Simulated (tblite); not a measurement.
C6H8O2SSi: frequency calculation

System: C6H8O2SSi.
Method: GFN2-xTB harmonic vibrations, gas phase (tblite 0.8.0).

It belongs to a series of runs on one base structure; here: H on C replaced by 2-furyl.

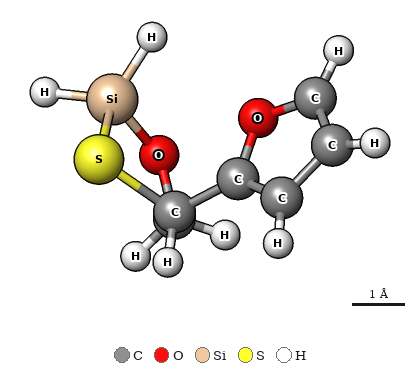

**Figure 1.** The structure as given in the input (ball-and-stick view, seen at a tilt). Bond lengths as drawn: C–C 1.36 to 1.53 Å, C–H 1.07 to 1.10 Å, C–O 1.34 to 1.40 Å, C–S 1.84 Å, H–Si 1.45 Å, O–Si 1.63 Å and S–Si 2.15 Å.

The input:
```
{"job": {"kind": "ir", "xc": "GFN2-xTB", "basis": "xTB"}, "charge": 0, "multiplicity": 1}
C      2.775571     0.533006     0.170073
C      1.794406     1.403416     0.526333
O      0.587288     0.917430     0.194993
C      0.784127    -0.284210    -0.385359
C     -0.395693    -1.066851    -0.824529
C     -1.359460    -0.252613    -1.692367
O     -2.133216     0.615025    -0.919598
Si    -2.445803     0.218452     0.625113
S     -1.341385    -1.624773     0.654853
C      2.117788    -0.572417    -0.422208
H      3.829732     0.653102     0.311515
H      1.821289     2.365142     0.998740
H     -0.063399    -1.964197    -1.345995
H     -0.797468     0.347382    -2.415704
H     -2.023396    -0.935534    -2.234943
H     -1.881275     1.225838     1.501478
H     -3.846609    -0.113872     0.801089
H      2.568743    -1.458009    -0.819900
```

The first line tells a small driver script what to run in tblite; the rest is the geometry in Å.

Run on 1 CPU thread, shared host.

Launch command:
```bash
OMP_NUM_THREADS=1 python <driver script> task.json out
```

What the program printed:
```
mode    cm-1     km/mol
  1      31.9      0.24
  2      79.1      3.03
  3     103.5      0.33
  4     148.8     15.34
  5     203.2      0.82
  6     279.8      3.82
  7     343.8      1.76
  8     398.0      8.65
  9     482.8     13.00
 10     509.4     43.82
 11     559.2      3.93
 12     580.3     93.96
 13     587.8      3.34
 14     663.5      7.88
 15     667.2    184.54
 16     698.0     24.19
 17     760.5     92.41
 18     766.0      9.38
 19     782.2    120.88
 20     809.3    191.61
 21     820.7      7.78
 22     844.6      0.47
 23     861.1      0.75
 24     923.4     12.84
 25     985.4     10.09
 26    1010.3      5.24
 27    1045.5     17.29
 28    1097.3      4.65
 29    1112.1     97.56
 30    1130.8     11.96
 31    1143.4     26.61
 32    1200.3     16.37
 33    1207.5      6.24
 34    1257.1     15.65
 35    1268.0     14.06
 36    1316.8     15.05
 37    1374.6     13.15
 38    1473.0      0.86
 39    1483.0     22.84
 40    1586.5      0.83
 41    2361.0    334.88
 42    2382.9    109.15
 43    2918.2     40.62
 44    2944.6     29.90
 45    2997.7      7.47
 46    3170.4      2.42
 47    3185.0     16.34
 48    3194.4     14.57
```

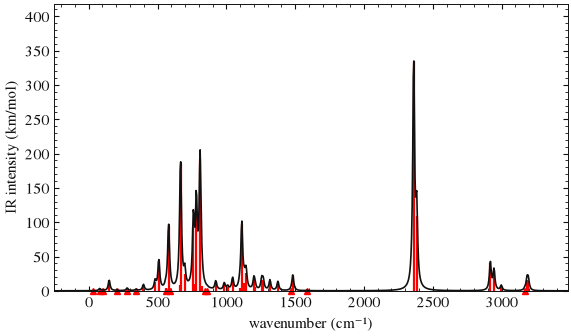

**Figure 2.** Harmonic infrared spectrum, unscaled: sticks (degenerate modes added up, dark ones marked on the axis) with a Lorentzian envelope of 16 cm⁻¹ full width, scaled to the tallest stick. 48 modes from 32 to 3194 cm⁻¹, none imaginary. The strongest line is at 2361 cm⁻¹ (335 km/mol).

Key numbers:

```tsv
quantity	value
outcome	converged
total energy	−819.2653 eV
zero-point energy	79.6990 kcal/mol
wall time	1.6 s
peak memory	0.18 GiB
```

Hardware: one thread of Arm Neoverse N1. The machine was shared with other jobs.
